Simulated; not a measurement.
**YbAg: a line through a two-coordinate scan**

One line of a two-coordinate grid on YbAg (Pm-3m, No. 221; 2 atoms in the cell): c/a of the conventional cell is varied, at volume per atom = 21.66 Å³.

Method: DFT PBEsol, scalar-relativistic, plane waves, PAW.

26 further runs of the same task are left out: 26 set aside as unsound or not needed.

**1. The starting structure**

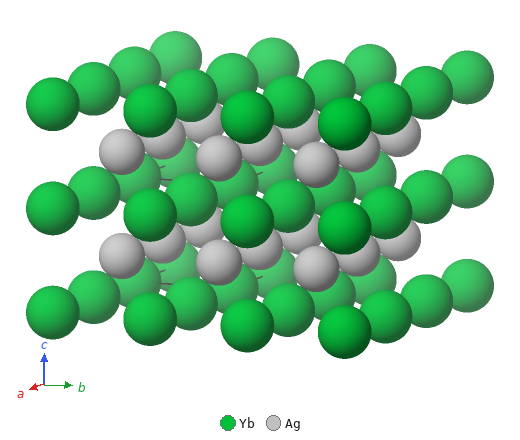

Start, viewed slightly off an axis; ytterbium green, silver light grey. 3×3×2 cells are drawn. Atoms on the faces are drawn again on the opposite ones.

Coordinates:

```cif
data_structure
_symmetry_space_group_name_H-M 'P 1'
_symmetry_Int_Tables_number 1
_cell_length_a 3.5769
_cell_length_b 3.5769
_cell_length_c 3.5769
_cell_angle_alpha 90.000
_cell_angle_beta 90.000
_cell_angle_gamma 90.000
_cell_volume 45.77
loop_
_atom_site_label
_atom_site_type_symbol
_atom_site_fract_x
_atom_site_fract_y
_atom_site_fract_z
_atom_site_occupancy
Yb1 Yb 0.00000 0.00000 0.00000 1
Ag1 Ag 0.50000 0.50000 0.50000 1
```

It is the result of an earlier relaxation at this level (volume 22.88 Å³/atom; gap on the mesh: none (metal)).

**2. The scan**

The energy is mapped over volume and the cell's shape.

The axes are (1) volume per atom: 7 values from 19.22 to 26.54 Å³; (2) c/a of the conventional cell: 9 values from 0.870 to 1.518.

Nothing else is relaxed (symmetry fixes all fractional coordinates). Energies count from the relaxed crystal. Points are written as (first, second).

**3. Point (21.66 Å³, 0.870)**

Input file input.yaml:

```yaml
crystal:
  lattice:
    - [3.6787744036, 0.0, 0.0]
    - [0.0, 3.6787744036, 0.0]
    - [0.0, 0.0, 3.2012694861]
  atoms:
    - { symbol: Yb, position: [0.0, 0.0, 0.0] }
    - { symbol: Ag, position: [0.5, 0.5, 0.5] }
basis:
  ecutwfc: 420
kpoints:
  mp_grid: { grid: [14, 14, 14] }
hamiltonian:
  xc: pbesol
scf:
  occupations: { method: gaussian, width: 0.15 }
output:
  forces: true
  stress: true
  eigenvalues: true
```

Started as:

```
$ dft run input.yaml --threads 2 --pin off --max-ram 5120MiB --backend cpu --events-out ev --progress --plain --runs-dir out
```

Standard output (excerpt; [...] marks lines left out):

```text
Warning: RAYON_NUM_THREADS=2 ignored (pool sized by the plan → 2); use --threads N
[...]
Pseudopotentials: kind: paw
Pseudopotential: Yb, paw, valence charge 24, recommended cutoff 420 eV (normal), Yb.paw
Pseudopotential: Ag, paw, valence charge 19, recommended cutoff 420 eV (normal), Ag.paw
Functional definition: PBEsol
[...]
Crystal: 2 atoms, lattice volume = 43.324 Å³
Basis set: ecut = 420 eV, 835 PW (Γ), exchange–correlation on 50×50×48 points (8 copies of the dense FFT grid, shifted against one another)
Bands: 26, of which v1, the nominal top of the filled ones, is band 22 counted from 1 (21 counted from 0)
Symmetry: 16 space group operations
Space group: P4/mmm (ITA 123), of the structure as read, at distance tolerance 3.5e-5 Å
k-points: 288 of 2744
[...]
SCF iter   1: F=—  HF=-21199.334433 eV  |F-HF|=—  |Δ(HF+E_count)|=         —  Δρ=1.05e-2  dr2=5.25e-2  ethr=1.77e-3  ⟨swp⟩=5.1  Hψ=33973  notcnv=0
[...]
SCF iter   8: F=-21199.325048 eV  HF=-21199.325048 eV  |F-HF|=2.48e-8  |Δ(HF+E_count)|=   2.42e-7  Δρ=1.14e-5  dr2=4.96e-8  ethr=2.33e-10  ⟨swp⟩=5.9  Hψ=42110  notcnv=0
the search or the solves at the SCF's close seem to have found levels that the self-consistency loop had missed (the run counts 1). By its estimate they hold under 1e-12 electrons; where the run keeps them, the occupations were computed again with them
[...]
SCF converged after 8 iterations
Free energy (F): -21199.325048 eV
[...]
E sigma→0 (E₀):  -21199.312756 eV
Entropy (-TS):   -0.024584 eV (-12.292 meV/atom)
Fermi energy:    15.963465 eV
[...]
--- Forces (eV/Å), atoms counted from 1 ---
  atom   1  Yb     0.00000000     0.00000000     0.00000000
  atom   2  Ag     0.00000000    -0.00000000     0.00000000
[...]
--- Stress (GPa, compression-positive) ---
        1.467932       0.000000       0.000000
        0.000000       1.467932       0.000000
        0.000000       0.000000       6.856094
  P = ⅓ Tr σ = 3.2640 GPa (32.640 kbar)
--- Band table (eV; the first three rows and the last of 288) ---
  k-point 0: bands = ["-76.5611", "-40.0514", "-40.0514", "-40.0075", "-35.4505", "-7.7075", "-7.7075", "-7.5399", "9.1019", "10.2392", "10.2821", "10.9979", "11.3430", "11.3430", "15.5120", "15.5120", "15.5994", "15.5994", "15.6024", "15.6036", "15.6324", "17.3522", "17.8565", "21.5529", [...]
[...]
```

Run time: 12 s. Hardware: 2 threads of Arm Neoverse V1, shared host; peak memory 0.52 GiB.

On the map this point reads 42 meV/atom.

**4. The run at (21.66 Å³, 0.933)**

Changes to input.yaml since step 3:

```diff
@@ -2,5 +2,5 @@
   lattice:
-    - [3.6787744036, 0.0, 0.0]
-    - [0.0, 3.6787744036, 0.0]
-    - [0.0, 0.0, 3.2012694861]
+    - [3.5945677199, 0.0, 0.0]
+    - [0.0, 3.5945677199, 0.0]
+    - [0.0, 0.0, 3.3530127691]
   atoms:
```

Started as:

```
$ dft run input.yaml --threads 2 --pin off --max-ram 5120MiB --backend cpu --events-out ev --progress --plain --runs-dir out
```

Standard output (excerpt; [...] marks lines left out):

```text
[...]
SCF converged after 8 iterations
Free energy (F): -21199.370283 eV
[...]
E sigma→0 (E₀):  -21199.357581 eV
Entropy (-TS):   -0.025404 eV (-12.702 meV/atom)
Fermi energy:    15.973074 eV
[...]
--- Forces (eV/Å), atoms counted from 1 ---
  atom   1  Yb    -0.00000000     0.00000000     0.00000000
  atom   2  Ag     0.00000000     0.00000000     0.00000000
[...]
--- Stress (GPa, compression-positive) ---
        2.704817       0.000000       0.000000
        0.000000       2.704817       0.000000
        0.000000       0.000000       4.755533
  P = ⅓ Tr σ = 3.3884 GPa (33.884 kbar)
--- Band table (eV; the first three rows and the last of 288) ---
  k-point 0: bands = ["-76.5729", "-40.0568", "-40.0568", "-40.0364", "-35.4221", "-7.6671", "-7.6671", "-7.5933", "9.1016", "10.2640", "10.2739", "11.0822", "11.2436", "11.2436", "15.5644", "15.5644", "15.6065", "15.6089", "15.6089", "15.6109", "15.6490", "17.6108", "17.8354", "22.0629", [...]
[...]
```

Wall time 9.8 s (2 threads of Arm Neoverse V1, shared host); peak memory 0.52 GiB.

Energy on the map's scale: 19 meV/atom.

**5. Point (21.66 Å³, 1.000)**

Changes to input.yaml since step 4:

```diff
@@ -2,5 +2,5 @@
   lattice:
-    - [3.5945677199, 0.0, 0.0]
-    - [0.0, 3.5945677199, 0.0]
-    - [0.0, 0.0, 3.3530127691]
+    - [3.5121752844, 0.0, 0.0]
+    - [0.0, 3.5121752844, 0.0]
+    - [0.0, 0.0, 3.5121752844]
   atoms:
```

Started as:

```
$ dft run input.yaml --threads 2 --pin off --max-ram 5120MiB --backend cpu --events-out ev --progress --plain --runs-dir out
```

Standard output (excerpt; [...] marks lines left out):

```text
[...]
SCF converged after 8 iterations
Free energy (F): -21199.383033 eV
[...]
E sigma→0 (E₀):  -21199.368770 eV
Entropy (-TS):   -0.028526 eV (-14.263 meV/atom)
Fermi energy:    15.958330 eV
[...]
--- Forces (eV/Å), atoms counted from 1 ---
  atom   1  Yb    -0.00000000     0.00000000    -0.00000000
  atom   2  Ag     0.00000000    -0.00000000    -0.00000000
[...]
--- Stress (GPa, compression-positive) ---
        3.525535       0.000000       0.000000
        0.000000       3.525535       0.000000
        0.000000       0.000000       3.525535
  P = ⅓ Tr σ = 3.5255 GPa (35.255 kbar)
--- Band table (eV; the first three rows and the last of 120) ---
  k-point 0: bands = ["-76.5724", "-40.0499", "-40.0499", "-40.0499", "-35.4233", "-7.6478", "-7.6478", "-7.6478", "9.1017", "10.2742", "10.2742", "11.1807", "11.1807", "11.1807", "15.5806", "15.5806", "15.5806", "15.5941", "15.5941", "15.5941", "15.6394", "17.7628", "17.7628", "22.5601", [...]
[...]
```

Run time: 4 s. Hardware: 2 threads of Arm Neoverse V1, shared host; peak memory 0.4 GiB.

That is 13 meV/atom from the zero.

**6. Point (21.66 Å³, 1.072)**

Changes to input.yaml since step 5:

```diff
@@ -2,5 +2,5 @@
   lattice:
-    - [3.5121752844, 0.0, 0.0]
-    - [0.0, 3.5121752844, 0.0]
-    - [0.0, 0.0, 3.5121752844]
+    - [3.4317153233, 0.0, 0.0]
+    - [0.0, 3.4317153233, 0.0]
+    - [0.0, 0.0, 3.6787988266]
   atoms:
```

Started as:

```
$ dft run input.yaml --threads 2 --pin off --max-ram 5120MiB --backend cpu --events-out ev --progress --plain --runs-dir out
```

Standard output (excerpt; [...] marks lines left out):

```text
[...]
SCF converged after 8 iterations
Free energy (F): -21199.370292 eV
[...]
E sigma→0 (E₀):  -21199.356856 eV
Entropy (-TS):   -0.026872 eV (-13.436 meV/atom)
Fermi energy:    15.965008 eV
[...]
--- Forces (eV/Å), atoms counted from 1 ---
  atom   1  Yb    -0.00000000     0.00000000     0.00000000
  atom   2  Ag     0.00000000    -0.00000000    -0.00000000
[...]
--- Stress (GPa, compression-positive) ---
        4.066550      -0.000000      -0.000000
       -0.000000       4.066550      -0.000000
       -0.000000      -0.000000       2.133961
  P = ⅓ Tr σ = 3.4224 GPa (34.224 kbar)
--- Band table (eV; the first three rows and the last of 288) ---
  k-point 0: bands = ["-76.5686", "-40.0609", "-40.0382", "-40.0382", "-35.4271", "-7.6911", "-7.6251", "-7.6251", "9.1019", "10.2692", "10.2774", "11.1461", "11.1461", "11.2876", "15.5623", "15.5781", "15.5781", "15.5785", "15.6094", "15.6094", "15.6409", "17.6512", "17.7888", "21.5638", [...]
[...]
```

Run time: 9 s. Hardware: 2 threads of Arm Neoverse V1, shared host; peak memory 0.52 GiB.

That is 19 meV/atom from the zero.

**7. Grid point (21.66 Å³, 1.149)**

Changes to input.yaml since step 6:

```diff
@@ -2,5 +2,5 @@
   lattice:
-    - [3.4317153233, 0.0, 0.0]
-    - [0.0, 3.4317153233, 0.0]
-    - [0.0, 0.0, 3.6787988266]
+    - [3.3530830475, 0.0, 0.0]
+    - [0.0, 3.3530830475, 0.0]
+    - [0.0, 0.0, 3.8533630381]
   atoms:
```

Started as:

```
$ dft run input.yaml --threads 2 --pin off --max-ram 5120MiB --backend cpu --events-out ev --progress --plain --runs-dir out
```

Standard output (excerpt; [...] marks lines left out):

```text
[...]
SCF converged after 8 iterations
Free energy (F): -21199.338959 eV
[...]
E sigma→0 (E₀):  -21199.326233 eV
Entropy (-TS):   -0.025452 eV (-12.726 meV/atom)
Fermi energy:    15.960152 eV
[...]
--- Forces (eV/Å), atoms counted from 1 ---
  atom   1  Yb    -0.00000000     0.00000000     0.00000000
  atom   2  Ag     0.00000000    -0.00000000     0.00000000
[...]
--- Stress (GPa, compression-positive) ---
        4.188524       0.000000       0.000000
        0.000000       4.188524       0.000000
        0.000000       0.000000       1.143584
  P = ⅓ Tr σ = 3.1735 GPa (31.735 kbar)
--- Band table (eV; the first three rows and the last of 288) ---
  k-point 0: bands = ["-76.5528", "-40.0558", "-40.0157", "-40.0157", "-35.4463", "-7.7374", "-7.6088", "-7.6088", "9.1025", "10.2672", "10.2839", "11.1484", "11.1484", "11.4061", "15.5305", "15.5503", "15.5571", "15.5571", "15.6136", "15.6136", "15.6297", "17.5066", "17.6747", "20.6261", [...]
[...]
```

Run time: 8.8 s. Hardware: 2 threads of Arm Neoverse V1, shared host; peak memory 0.51 GiB.

On the map this point reads 35 meV/atom.

**8. Point (21.66 Å³, 1.321)**

Changes to input.yaml since step 7:

```diff
@@ -2,5 +2,5 @@
   lattice:
-    - [3.3530830475, 0.0, 0.0]
-    - [0.0, 3.3530830475, 0.0]
-    - [0.0, 0.0, 3.8533630381]
+    - [3.201165466, 0.0, 0.0]
+    - [0.0, 3.201165466, 0.0]
+    - [0.0, 0.0, 4.227779231]
   atoms:
```

Started as:

```
$ dft run input.yaml --threads 2 --pin off --max-ram 5120MiB --backend cpu --events-out ev --progress --plain --runs-dir out
```

Standard output (excerpt; [...] marks lines left out):

```text
Warning: RAYON_NUM_THREADS=2 ignored (pool sized by the plan → 2); use --threads N
[...]
[... 4 set-up lines as earlier in the session ...]
[...]
Crystal: 2 atoms, lattice volume = 43.324 Å³
Basis set: ecut = 420 eV, 839 PW (Γ), exchange–correlation on 48×48×60 points (8 copies of the dense FFT grid, shifted against one another)
Bands: 26, of which v1, the nominal top of the filled ones, is band 22 counted from 1 (21 counted from 0)
[... 2 set-up lines as earlier in the session ...]
k-points: 288 of 2744
[...]
SCF iter   1: F=—  HF=-21199.228927 eV  |F-HF|=—  |Δ(HF+E_count)|=         —  Δρ=8.62e-3  dr2=3.61e-2  ethr=1.77e-3  ⟨swp⟩=5.4  Hψ=34528  notcnv=0
[...]
SCF iter   8: F=-21199.221500 eV  HF=-21199.221500 eV  |F-HF|=4.95e-8  |Δ(HF+E_count)|=   3.98e-8  Δρ=5.87e-6  dr2=2.09e-8  ethr=2.10e-10  ⟨swp⟩=5.9  Hψ=34631  notcnv=0
[...]
SCF converged after 8 iterations
Free energy (F): -21199.221500 eV
[...]
E sigma→0 (E₀):  -21199.210659 eV
Entropy (-TS):   -0.021683 eV (-10.841 meV/atom)
Fermi energy:    15.905472 eV
[...]
--- Forces (eV/Å), atoms counted from 1 ---
  atom   1  Yb    -0.00000000     0.00000000     0.00000000
  atom   2  Ag     0.00000000    -0.00000000     0.00000000
[...]
--- Stress (GPa, compression-positive) ---
        4.580571       0.000000       0.000000
        0.000000       4.580571       0.000000
        0.000000       0.000000      -1.815099
  P = ⅓ Tr σ = 2.4487 GPa (24.487 kbar)
--- Band table (eV; the first three rows and the last of 288) ---
  k-point 0: bands = ["-76.4776", "-40.0007", "-39.9260", "-39.9260", "-35.5352", "-7.8517", "-7.5968", "-7.5968", "9.1067", "10.2869", "10.3092", "11.2633", "11.2633", "11.6879", "15.4239", "15.4446", "15.4666", "15.4666", "15.5642", "15.5699", "15.5699", "17.0655", "17.1474", "18.9861", [...]
[...]
```

Wall time 10 s (2 threads of Arm Neoverse V1, shared host); peak memory 0.52 GiB.

Energy on the map's scale: 94 meV/atom.

**9. Grid point (21.66 Å³, 1.416)**

Changes to input.yaml since step 8:

```diff
@@ -2,5 +2,5 @@
   lattice:
-    - [3.201165466, 0.0, 0.0]
-    - [0.0, 3.201165466, 0.0]
-    - [0.0, 0.0, 4.227779231]
+    - [3.1278233184, 0.0, 0.0]
+    - [0.0, 3.1278233184, 0.0]
+    - [0.0, 0.0, 4.4283722542]
   atoms:
```

Started as:

```
$ dft run input.yaml --threads 2 --pin off --max-ram 5120MiB --backend cpu --events-out ev --progress --plain --runs-dir out
```

Standard output (excerpt; [...] marks lines left out):

```text
[...]
SCF converged after 8 iterations
Free energy (F): -21199.130595 eV
[...]
E sigma→0 (E₀):  -21199.120675 eV
Entropy (-TS):   -0.019840 eV (-9.920 meV/atom)
Fermi energy:    15.875972 eV
[...]
--- Forces (eV/Å), atoms counted from 1 ---
  atom   1  Yb    -0.00000000    -0.00000000     0.00000000
  atom   2  Ag     0.00000000    -0.00000000     0.00000000
[...]
--- Stress (GPa, compression-positive) ---
        4.589270       0.000000       0.000000
        0.000000       4.589270       0.000000
        0.000000       0.000000      -3.485307
  P = ⅓ Tr σ = 1.8977 GPa (18.977 kbar)
--- Band table (eV; the first three rows and the last of 288) ---
  k-point 0: bands = ["-76.4317", "-39.9590", "-39.8745", "-39.8745", "-35.5959", "-7.9143", "-7.5901", "-7.5901", "9.1100", "10.3031", "10.3058", "11.3617", "11.3617", "11.8351", "15.3568", "15.3787", "15.4025", "15.4025", "15.5190", "15.5327", "15.5327", "16.6257", "16.9515", "18.2724", [...]
[...]
```

Wall time 10 s (2 threads of Arm Neoverse V1, shared host); peak memory 0.52 GiB.

On the map this point reads 139 meV/atom.

**10. Grid point (21.66 Å³, 1.518)**

Changes to input.yaml since step 9:

```diff
@@ -2,5 +2,5 @@
   lattice:
-    - [3.1278233184, 0.0, 0.0]
-    - [0.0, 3.1278233184, 0.0]
-    - [0.0, 0.0, 4.4283722542]
+    - [3.0561936639, 0.0, 0.0]
+    - [0.0, 3.0561936639, 0.0]
+    - [0.0, 0.0, 4.6383851237]
   atoms:
```

Started as:

```
$ dft run input.yaml --threads 2 --pin off --max-ram 5120MiB --backend cpu --events-out ev --progress --plain --runs-dir out
```

Standard output (excerpt; [...] marks lines left out):

```text
Warning: RAYON_NUM_THREADS=2 ignored (pool sized by the plan → 2); use --threads N
[...]
[... 4 set-up lines as earlier in the session ...]
[...]
Crystal: 2 atoms, lattice volume = 43.324 Å³
Basis set: ecut = 420 eV, 839 PW (Γ), exchange–correlation on 48×48×64 points (8 copies of the dense FFT grid, shifted against one another)
Bands: 26, of which v1, the nominal top of the filled ones, is band 22 counted from 1 (21 counted from 0)
[... 2 set-up lines as earlier in the session ...]
k-points: 288 of 2744
[...]
SCF iter   1: F=—  HF=-21199.025654 eV  |F-HF|=—  |Δ(HF+E_count)|=         —  Δρ=6.45e-3  dr2=1.96e-2  ethr=1.77e-3  ⟨swp⟩=5.4  Hψ=34303  notcnv=0
[...]
SCF iter   7: F=-21199.020258 eV  HF=-21199.020258 eV  |F-HF|=7.51e-8  |Δ(HF+E_count)|=   1.20e-7  Δρ=1.37e-5  dr2=9.63e-8  ethr=2.33e-10  ⟨swp⟩=8.2  Hψ=41994  notcnv=0
[...]
SCF converged after 7 iterations
Free energy (F): -21199.020258 eV
[...]
E sigma→0 (E₀):  -21199.011203 eV
Entropy (-TS):   -0.018111 eV (-9.056 meV/atom)
Fermi energy:    15.820333 eV
[...]
--- Forces (eV/Å), atoms counted from 1 ---
  atom   1  Yb    -0.00000000     0.00000000     0.00000000
  atom   2  Ag     0.00000000    -0.00000000     0.00000000
[...]
--- Stress (GPa, compression-positive) ---
        4.501177       0.000000       0.000000
        0.000000       4.501177       0.000000
        0.000000       0.000000      -5.224504
  P = ⅓ Tr σ = 1.2593 GPa (12.593 kbar)
--- Band table (eV; the first three rows and the last of 288) ---
  k-point 0: bands = ["-76.3850", "-39.9112", "-39.8239", "-39.8239", "-35.6743", "-7.9861", "-7.5872", "-7.5872", "9.1145", "10.2820", "10.3177", "11.4787", "11.4787", "11.9824", "15.2715", "15.2949", "15.3193", "15.3193", "15.4559", "15.4766", "15.4766", "16.1370", "16.7470", "17.6223", [...]
[...]
```

Run time: 8.4 s. Hardware: 2 threads of Arm Neoverse V1, shared host; peak memory 0.52 GiB.

On the map this point reads 194 meV/atom.

**11. The line in numbers**

| c/a of the conventional cell | step | energy (meV/atom) | slope (meV/atom per unit) | pressure (GPa) |
| --- | --- | --- | --- | --- |
| 0.870 | 3 | 42 | −558 | 3.26 |
| 0.933 | 4 | 19 | −198 | 3.39 |
| 1.000 | 5 | 13 | 0 | 3.53 |
| 1.072 | 6 | 19 | 162 | 3.42 |
| 1.149 | 7 | 35 | 239 | 3.17 |
| 1.232 | – | 59 | 343 | 2.81 |
| 1.321 | 8 | 94 | 436 | 2.45 |
| 1.416 | 9 | 139 | 514 | 1.90 |
| 1.518 | 10 | 194 | 578 | 1.26 |

Energies count from the relaxed crystal. Rows without a step come from runs not printed here or follow by symmetry. Slopes come from the forces (and the stress, where the cell changes), not from differences of energies.

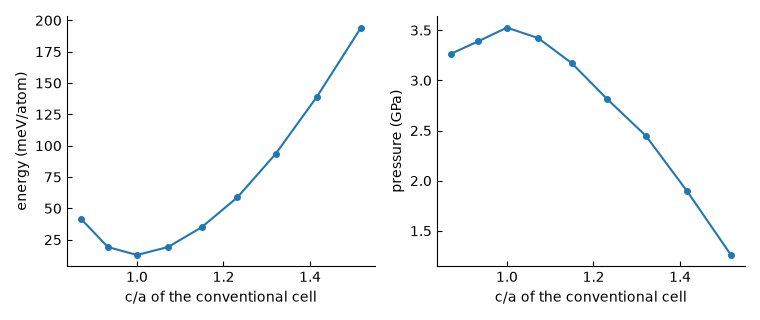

Energy and pressure along the line.

**Reading.** The lowest point of the line is at 1.000, 13 meV/atom from the zero. Energies and slopes round the minimum, fitted together, put the minimum at 1.0000, with a curvature of about 2700 meV/atom per (unit)². The highest point computed, at 1.518, lies 181 meV/atom above the lowest. This is one cut through a surface in two coordinates; the map's lowest point lies off it. The runs treat Yb without spin-orbit coupling.
